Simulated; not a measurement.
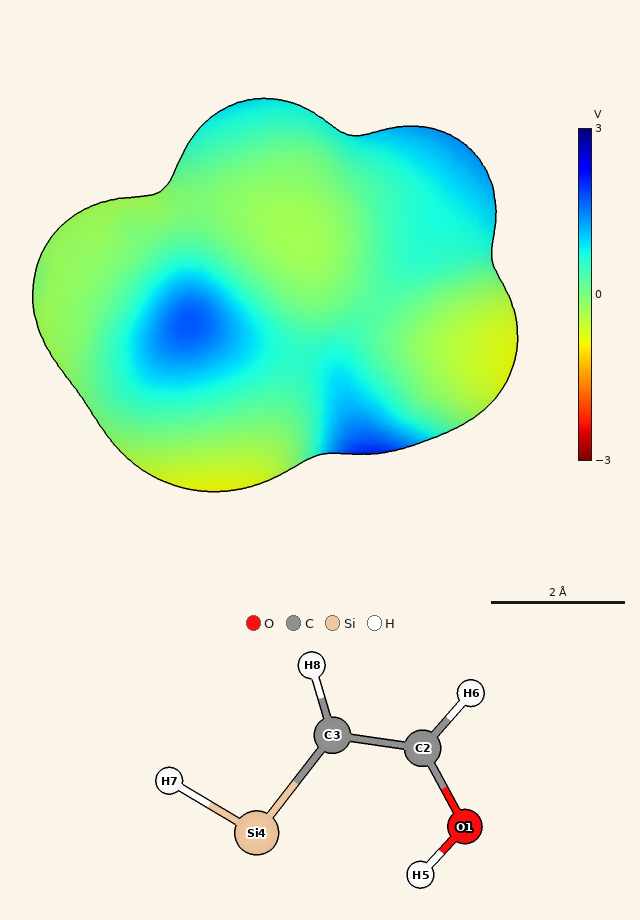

The picture shows: C2H4OSi. The molecular electrostatic potential painted on the density surface at 0.002 e/bohr³, seen across its widest extent; red is negative and blue positive. The bare structure is drawn below in the same view.

Geometry: PBE0-D4/def2-TZVP.

These are results of an electronic-structure code, RKS PBE0-D4/def2-TZVPP, not measurements.

The calculation's input:

```
crystal:
  periodic: [false, false, false]
  atoms:
    - {symbol: O, position_ang: [-0.292539, 1.896987, -0.410049]}
    - {symbol: C, position_ang: [0.465832, 1.121578, 0.351828]}
    - {symbol: C, position_ang: [0.344642, -0.220468, 0.519609]}
    - {symbol: Si, position_ang: [-0.984566, -1.128239, -0.367756]}
    - {symbol: H, position_ang: [-0.969187, 1.344969, -0.844128]}
    - {symbol: H, position_ang: [1.231681, 1.713606, 0.849660]}
    - {symbol: H, position_ang: [-0.656464, -2.509827, 0.168675]}
    - {symbol: H, position_ang: [1.072660, -0.663943, 1.191442]}
basis:
  gaussian: {orbitals: def2-TZVPP}
hamiltonian: {xc: pbe0, dispersion: d4}
output: {orbitals: {seedname: orbitals}}
```

Run with:

```sh
dft run in.yaml --threads 2 --pin off --events-out ev --progress --plain --max-ram 4352MiB
```

### Describe the electrostatic potential map.

The most negative region (about −0.9 V) lies over O1 and Si4, the most positive (about +2.0 V) over H5.

Cost: the PBE0-D4/def2-TZVPP run behind this (8 atoms in its input) needed 2.2 s (wall time) on 2 threads of Arm Neoverse V2. The host was shared, and the program was a development build.
